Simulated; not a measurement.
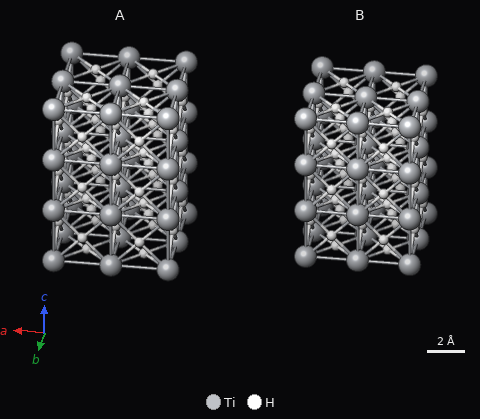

Two geometries of crystalline TiH₃ (built on the Cu3Au (L1_2)_221 type) (coarse preliminary run), drawn at one scale. One is the start of a relaxation, the other its converged end. A ball-and-stick model of the cell of the calculation, repeated 2 × 2 × 3 with one cell outlined, seen from a free direction.

Theory: DFT PBE, scalar-relativistic, plane waves, PAW. Settings: plane-wave cutoff 420 eV; k-point mesh 6 × 6 × 6; occupations gaussian; smearing width 0.1 eV; no spin polarisation; cell and atoms relaxed; force threshold 0.04 eV/Å; at most 70 steps.

Which one is relaxed?

Structure B is the relaxed one. Case: Cu3Au (L1_2) type (Pm-3m, No. 221). Over 4 accepted moves (5 points after the start) the energy falls by 187 meV per atom. All forces vanish by symmetry, so only the cell relaxes. Pressure: −24.02 GPa at the start and −0.13 GPa at the end. The SCF was repeated once at an unchanged geometry on a basis and grid sized afresh for the cell, which shifted the energy by 1.6 meV per atom at most. The atoms keep their places relative to the cell (all moves are under 0.005 Å). The volume changes by −24.8 %, with a = b = c 3.175 → 2.887 Å (−9.1 %). Some distances before and after: Ti–Ti 3.175 → 2.887 Å, H–Ti 2.245 → 2.041 Å. The space group stays Pm-3m (No. 221).

The PBE cell relaxation behind this (4 atoms in its input) took 5.9 s on one thread of Intel Xeon Platinum 8488C (Sapphire Rapids), with a peak memory of 0.33 GiB. The command was `dft run input.yaml --threads 1 --pin off --max-ram 2560MiB --backend cpu --events-out ev --progress --plain --runs-dir out`. The host was shared, so the time is rough. The program was a development build.
